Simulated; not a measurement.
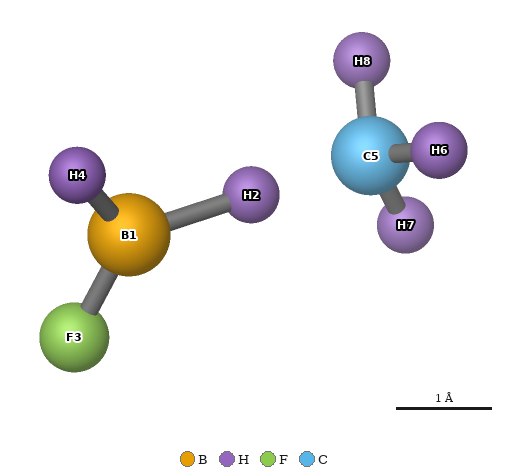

*The starting structure (ball-and-stick view, seen at a tilt; atoms are numbered from 1 in the order of the input).*

**Geometry relaxation of CH5BF**

The run: geometry relaxation of CH5BF, multiplicity 2. Method and program: UHF/def2-SVP.

The input holds or restrains some coordinates. It belongs to a series of runs on one base structure; here: pulled along the bonds that form and break, towards end B. Figures and captions count atoms from 1; the log counts them from 0 in places.

Input
```yaml
crystal:
  periodic: [false, false, false]
  atoms:
    - { symbol: B, position_ang: [0.0, 0.0, 0.0] }
    - { symbol: H, position_ang: [0.0, 0.0, 1.44] }
    - { symbol: F, position_ang: [1.1431, 0.0, -0.66] }
    - { symbol: H, position_ang: [-1.0305, 0.0, -0.595] }
    - { symbol: C, position_ang: [0.0, 0.0, 2.85] }
    - { symbol: H, position_ang: [-0.5653, -0.8805, 3.2205] }
    - { symbol: H, position_ang: [1.0452, -0.0494, 3.2205] }
    - { symbol: H, position_ang: [-0.4798, 0.9298, 3.2205] }
magnetization:
  spin_polarized: true
  initial_magnetization: 1
basis:
  gaussian: { orbitals: def2-SVP }
hamiltonian:
  xc: hf
relax:
  f_tol: 0.15
  max_steps: 25
  restrain:
    - { distance: [1, 4], at: 1.11, k: 30.0 }
    - { distance: [0, 1], at: 2.39, k: 30.0 }
output:
  orbitals: {}
```

Run on 1 thread of Arm Neoverse V1, 24 GiB of memory available, shared host.

Run as:
```bash
dft run input.yaml --threads 1 --pin off --max-ram 2048MiB --backend cpu --events-out ev --progress --plain --runs-dir out
```

The program's output
```
The last accepted step is kept in [file] (removed where the run ends without a failure and the disk answers)
Engine: dft, aarch64-unknown-linux-gnu
Functional definition: HF
  exchange = exact_x
  correlation = 0
743 factors; integrals over basis functions are off by at most 4.2e-4 eV
mean field evaluation 1: about -4479.1185 eV, gradient 2.0e1 eV
mean field evaluation 2: about -4479.1990 eV, gradient 2.1e1 eV
mean field evaluation 4: about -4481.7326 eV, gradient 2.9e0 eV
mean field evaluation 8: about -4481.8602 eV, gradient 2.2e-1 eV
mean field -4481.86146915 eV, -164.7053710766 hartree, gradient 2.4e-5 eV, S^2 0.782855; 0 other end points of the search recorded, 0 dependent functions left out
the calculation of the forces begins
reference -4481.86146915 eV, -164.7053710766 hartree; 13, 12 occupied and 54, 55 virtual orbitals, 743 factors
relax step   1: F+E_penalty+E_count = -4481.86146915 eV  Δ(F+E_penalty+E_count) = +0.000e0 eV  max|allowed force component| = 2.007e0 eV/Å  E_restraint = 14.88750000 eV  max|allowed force component, restraints' pulls added| = 3.707e1 eV/Å  Δτ_max = 0.0000 Å  (43 SCF iters, accepted)
  distance H 1 - C 4 = 1.4100 Å
  distance B 0 - H 1 = 1.4400 Å
these checks for a lower state are left out or cut short: starts, cluster_reference, orbital_swaps, neighbouring_geometries, increment
743 factors; integrals over basis functions are off by at most 7.7e-4 eV
mean field evaluation 16: about -4480.9841 eV, gradient 8.6e0 eV
mean field -4482.14710184 eV, -164.7158678841 hartree, gradient 1.2e-5 eV, S^2 0.765553; 0 other end points of the search recorded, 0 dependent functions left out
the calculation of the forces begins
reference -4482.14710184 eV, -164.7158678841 hartree; 13, 12 occupied and 54, 55 virtual orbitals, 743 factors
relax step   2: F+E_penalty+E_count = -4482.14710184 eV  Δ(F+E_penalty+E_count) = -2.856e-1 eV  max|allowed force component| = 2.832e0 eV/Å  E_restraint = 5.89987622 eV  max|allowed force component, restraints' pulls added| = 2.479e1 eV/Å  Δτ_max = 0.1949 Å  (52 SCF iters, accepted)
  distance H 1 - C 4 = 1.2257 Å
  distance B 0 - H 1 = 1.7736 Å
these checks for a lower state are left out or cut short: starts, cluster_reference, orbital_swaps, neighbouring_geometries, increment
743 factors; integrals over basis functions are off by at most 8.8e-4 eV
mean field evaluation 32: about -4482.2610 eV, gradient 1.3e-4 eV
mean field -4482.26095499 eV, -164.7200519101 hartree, gradient 1.1e-5 eV, S^2 0.753901; 0 other end points of the search recorded, 0 dependent functions left out
the calculation of the forces begins
reference -4482.26095499 eV, -164.7200519101 hartree; 13, 12 occupied and 54, 55 virtual orbitals, 743 factors
relax step   3: F+E_penalty+E_count = -4482.26095499 eV  Δ(F+E_penalty+E_count) = -1.139e-1 eV  max|allowed force component| = 3.864e0 eV/Å  E_restraint = 1.39475486 eV  max|allowed force component, restraints' pulls added| = 6.632e0 eV/Å  Δτ_max = 0.1968 Å  (47 SCF iters, accepted)
  distance H 1 - C 4 = 1.0177 Å
  distance B 0 - H 1 = 2.0994 Å
these checks for a lower state are left out or cut short: starts, cluster_reference, orbital_swaps, neighbouring_geometries, increment
743 factors; integrals over basis functions are off by at most 9.1e-4 eV
mean field -4482.65531405 eV, -164.7345443386 hartree, gradient 1.7e-5 eV, S^2 0.753476; 0 other end points of the search recorded, 0 dependent functions left out
the calculation of the forces begins
reference -4482.65531405 eV, -164.7345443386 hartree; 13, 12 occupied and 54, 55 virtual orbitals, 743 factors
relax step   4: F+E_penalty+E_count = -4482.65531405 eV  Δ(F+E_penalty+E_count) = -3.944e-1 eV  max|allowed force component| = 1.633e0 eV/Å  E_restraint = 0.07458596 eV  max|allowed force component, restraints' pulls added| = 1.288e0 eV/Å  Δτ_max = 0.1934 Å  (47 SCF iters, accepted)
  distance H 1 - C 4 = 1.0826 Å
  distance B 0 - H 1 = 2.3250 Å
these checks for a lower state are left out or cut short: starts, cluster_reference, orbital_swaps, neighbouring_geometries, increment
743 factors; integrals over basis functions are off by at most 9.3e-4 eV
mean field -4482.91315760 eV, -164.7440199140 hartree, gradient 1.6e-5 eV, S^2 0.753311; 0 other end points of the search recorded, 0 dependent functions left out
the calculation of the forces begins
reference -4482.91315760 eV, -164.7440199140 hartree; 13, 12 occupied and 54, 55 virtual orbitals, 743 factors
relax step   5: F+E_penalty+E_count = -4482.91315760 eV  Δ(F+E_penalty+E_count) = -2.578e-1 eV  max|allowed force component| = 7.048e-1 eV/Å  E_restraint = 0.00093481 eV  max|allowed force component, restraints' pulls added| = 4.254e-1 eV/Å  Δτ_max = 0.1946 Å  (45 SCF iters, accepted)
  distance H 1 - C 4 = 1.1024 Å
  distance B 0 - H 1 = 2.3921 Å
these checks for a lower state are left out or cut short: starts, cluster_reference, orbital_swaps, neighbouring_geometries, increment
743 factors; integrals over basis functions are off by at most 9.3e-4 eV
mean field -4482.94296539 eV, -164.7451153304 hartree, gradient 1.4e-5 eV, S^2 0.753448; 0 other end points of the search recorded, 0 dependent functions left out
the calculation of the forces begins
reference -4482.94296539 eV, -164.7451153304 hartree; 13, 12 occupied and 54, 55 virtual orbitals, 743 factors
relax step   6: F+E_penalty+E_count = -4482.94296539 eV  Δ(F+E_penalty+E_count) = -2.981e-2 eV  max|allowed force component| = 6.913e-1 eV/Å  E_restraint = 0.00405307 eV  max|allowed force component, restraints' pulls added| = 4.258e-1 eV/Å  Δτ_max = 0.0985 Å  (45 SCF iters, accepted)
  distance H 1 - C 4 = 1.1008 Å
  distance B 0 - H 1 = 2.4036 Å
these checks for a lower state are left out or cut short: starts, cluster_reference, orbital_swaps, neighbouring_geometries, increment
743 factors; integrals over basis functions are off by at most 9.3e-4 eV
mean field evaluation 64: about -4482.9439 eV, gradient 6.6e-1 eV
mean field -4482.94632004 eV, -164.7452386113 hartree, gradient 1.6e-5 eV, S^2 0.753388; 0 other end points of the search recorded, 0 dependent functions left out
the calculation of the forces begins
reference -4482.94632004 eV, -164.7452386113 hartree; 13, 12 occupied and 54, 55 virtual orbitals, 743 factors
relax step   7: F+E_penalty+E_count = -4482.94632004 eV  Δ(F+E_penalty+E_count) = -3.355e-3 eV  max|allowed force component| = 7.021e-1 eV/Å  E_restraint = 0.00428752 eV  max|allowed force component, restraints' pulls added| = 5.710e-2 eV/Å  Δτ_max = 0.0215 Å  (49 SCF iters, accepted)
  distance H 1 - C 4 = 1.1011 Å
  distance B 0 - H 1 = 2.4044 Å
```

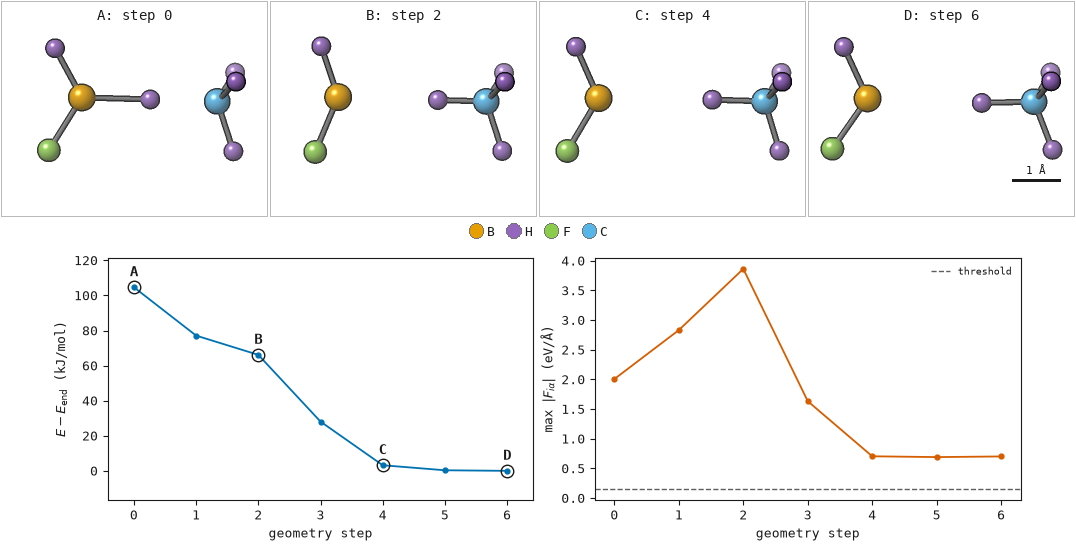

*Frames of the restrained relaxation (ball-and-stick view, seen at a tilt) above the curves, on which the letters mark them (the first geometry is step 0 here and step 1 in the log).*

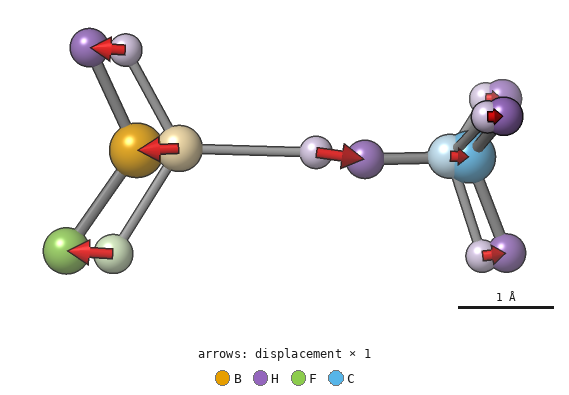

*Start (faint) and end (solid) with the displacements as red arrows, at true length (ball-and-stick view, seen at a tilt). The two geometries are laid on each other by the best rigid fit.*

The largest move after the best rigid fit is that of H2, 0.52 Å. By element the largest moves are H 0.52 Å, F 0.49 Å, B 0.45 Å, C 0.21 Å. Among the contacts that change: B1–H2 1.440 → 2.404 Å, H2–C5 1.410 → 1.101 Å, C5–H6 1.110 → 1.090 Å, B1–F3 1.320 → 1.301 Å. New bonds form: H2–C5 (1.41 → 1.10 Å). After 6 geometry steps the energy has fallen by 104.7 kJ/mol. The largest force component goes from 2 to 0.7 eV/Å. (Atoms are counted from 1 in the order of the input.)

```
743 factors; integrals over basis functions are off by at most 9.3e-4 eV
mean field -4482.94632004 eV, -164.7452386113 hartree, gradient 1.6e-5 eV, S^2 0.753388; 1 other end points of the search recorded, 0 dependent functions left out
the calculation of the forces begins
reference -4482.94632004 eV, -164.7452386113 hartree; 13, 12 occupied and 54, 55 virtual orbitals, 743 factors
Total energy: -4482.94632004 eV, -164.7452386113 hartree
Atom 0 at     0.034280     0.000088    -0.447121 Å, force     0.052749    -0.000047    -0.463333 eV/Å
Atom 1 at     0.058559    -0.000112     1.957108 Å, force    -0.015111     0.001458     0.702122 eV/Å
Atom 2 at     1.126778     0.000580    -1.153518 Å, force    -0.045375    -0.000002     0.031186 eV/Å
Atom 3 at    -1.044290    -0.000659    -0.980476 Å, force    -0.006249     0.000028     0.010368 eV/Å
Atom 4 at    -0.000521     0.000013     3.056583 Å, force     0.013772    -0.001458    -0.282136 eV/Å
Atom 5 at    -0.575374    -0.864079     3.391024 Å, force     0.000722    -0.001548     0.001945 eV/Å
Atom 6 at     1.004237    -0.048818     3.477054 Å, force    -0.001549     0.000143    -0.000433 eV/Å
Atom 7 at    -0.490968     0.912887     3.395845 Å, force     0.001041     0.001427     0.000281 eV/Å
Dipole moment:    -0.141548    -0.000092     0.001226 e Å
```

Trajectory as extended XYZ (Å, eV, eV/Å), 7 frames, from step=1 to step=7
```
8
Properties=species:S:1:pos:R:3:forces:R:3 step=1 energy=-4481.86147
B     0.0000    0.0000    0.0000    0.6020  -0.0002   0.0774
H     0.0000    0.0000    1.4400    0.1540  -0.0001  -0.4273
F     1.1431    0.0000   -0.6600   -0.5719   0.0000   0.3358
H    -1.0305    0.0000   -0.5950   -0.1726   0.0001  -0.2784
C     0.0000    0.0000    2.8500    0.0137  -0.0039   2.0070
H    -0.5653   -0.8805    3.2205    0.2785   0.4466  -0.5685
H     1.0452   -0.0494    3.2205   -0.5392   0.0265  -0.5785
H    -0.4798    0.9298    3.2205    0.2354  -0.4691  -0.5674
8
Properties=species:S:1:pos:R:3:forces:R:3 step=2 energy=-4482.14710
B    -0.0050    0.0000   -0.1387    0.7997  -0.0002   0.9805
H     0.0010    0.0000    1.6349    0.0074   0.0000   2.8319
F     1.1621    0.0000   -0.6846    0.2697   0.0001  -0.8114
H    -1.0455    0.0000   -0.6210   -1.0901   0.0001  -1.3080
C     0.0001    0.0000    2.8605    0.0265  -0.0018  -1.3158
H    -0.5637   -0.8780    3.2152    0.2039   0.3253  -0.1278
H     1.0422   -0.0492    3.2150   -0.3897   0.0190  -0.1226
H    -0.4785    0.9272    3.2152    0.1727  -0.3425  -0.1267
8
Properties=species:S:1:pos:R:3:forces:R:3 step=3 energy=-4482.26095
B     0.0007    0.0000   -0.2677   -0.2968  -0.0003   2.5174
H     0.0014    0.0000    1.8317   -0.0037   0.0001  -2.6547
F     1.1814    0.0000   -0.7137    1.4710   0.0001  -1.7918
H    -1.0712    0.0000   -0.6547   -1.1812   0.0002  -1.8050
C     0.0005    0.0000    2.8494    0.0006  -0.0012   3.8637
H    -0.5613   -0.8740    3.2171    0.2081   0.3256  -0.0481
H     1.0375   -0.0490    3.2174   -0.3744   0.0182  -0.0346
H    -0.4764    0.9230    3.2171    0.1764  -0.3426  -0.0469
8
Properties=species:S:1:pos:R:3:forces:R:3 step=4 energy=-4482.65531
B     0.0188   -0.0001   -0.4141   -1.1210  -0.0005   1.6334
H    -0.0001    0.0000    1.9109    0.0091  -0.0001  -0.0216
F     1.2104    0.0000   -0.8809    0.3704   0.0003  -1.2878
H    -1.1174    0.0000   -0.8425    0.7515   0.0002  -0.9183
C     0.0005    0.0000    2.9935   -0.0078   0.0004  -0.5884
H    -0.5589   -0.8703    3.3097   -0.1044  -0.1634   0.3963
H     1.0337   -0.0488    3.3101    0.1904  -0.0089   0.3904
H    -0.4743    0.9191    3.3097   -0.0881   0.1720   0.3960
8
Properties=species:S:1:pos:R:3:forces:R:3 step=5 energy=-4482.91316
B     0.0261   -0.0002   -0.4465    0.3762  -0.0005   0.1796
H    -0.0086    0.0000    1.9453    0.0222  -0.0002   0.7048
F     1.1690    0.0001   -1.0711   -0.3543   0.0002  -0.2015
H    -1.0530    0.0001   -0.9558   -0.0205   0.0003  -0.4254
C    -0.0056    0.0000    3.0477   -0.0242   0.0002  -0.5965
H    -0.5649   -0.8718    3.3935    0.0615   0.0965   0.1162
H     1.0300   -0.0489    3.3901   -0.1127   0.0053   0.1069
H    -0.4802    0.9207    3.3934    0.0519  -0.1018   0.1158
8
Properties=species:S:1:pos:R:3:forces:R:3 step=6 energy=-4482.94297
B     0.0316   -0.0023   -0.4454   -0.4340  -0.0012  -0.2985
H     0.0796    0.0045    1.9578   -0.0894  -0.0046   0.6913
F     1.1163    0.0014   -1.1454    0.4022   0.0012  -0.2084
H    -1.0453   -0.0022   -0.9903    0.0336  -0.0003   0.0826
C     0.0005    0.0006    3.0557    0.0772   0.0027  -0.2508
H    -0.5787   -0.8629    3.3842    0.0097  -0.0172  -0.0311
H     1.0018   -0.0506    3.4844   -0.0106   0.0013   0.0385
H    -0.4931    0.9114    3.3955    0.0113   0.0180  -0.0236
8
Properties=species:S:1:pos:R:3:forces:R:3 step=7 energy=-4482.94632
B     0.0343    0.0001   -0.4471    0.0527   0.0000  -0.4633
H     0.0586   -0.0001    1.9571   -0.0151   0.0015   0.7021
F     1.1268    0.0006   -1.1535   -0.0454   0.0000   0.0312
H    -1.0443   -0.0007   -0.9805   -0.0062   0.0000   0.0104
C    -0.0005    0.0000    3.0566    0.0138  -0.0015  -0.2821
H    -0.5754   -0.8641    3.3910    0.0007  -0.0015   0.0019
H     1.0042   -0.0488    3.4771   -0.0015   0.0001  -0.0004
H    -0.4910    0.9129    3.3958    0.0010   0.0014   0.0003
```

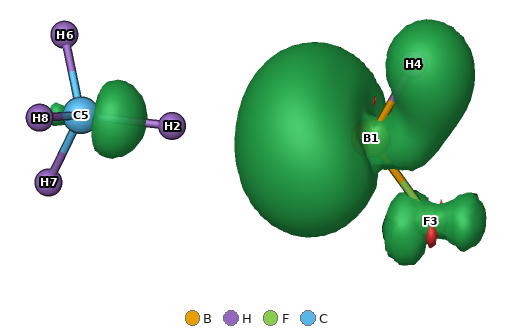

*Isosurfaces of the spin density (α minus β) at +0.03 (green) and −0.03 e/Å³ (red), seen at a tilt.*

The unpaired spin (1 electron) lies mostly on B1 (about 0.8), H4 (about 0.1) and F3 (about 0.1), in electrons by Hirshfeld's partition.

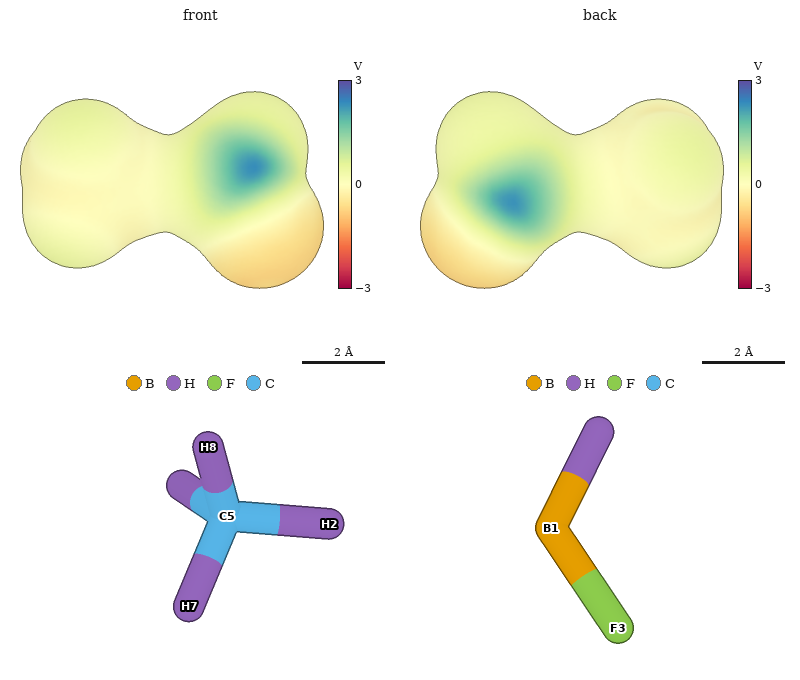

*The electrostatic potential painted on the density surface at 0.002 e/bohr³, seen at a tilt and from behind; the colour scale runs from red (negative) to blue (positive). The bare structure is drawn below in the same view.*

Results in brief

```csv
quantity,value
outcome,converged under the restraints of the input
total energy,−4482.9463 eV
mean-field energy,−4482.9463 eV
⟨S²⟩,0.753
"largest force (length of the vector) at the end, held atoms and coordinates included",0.702 eV/Å
wall time,8.2 s
peak memory,0.12 GiB
```
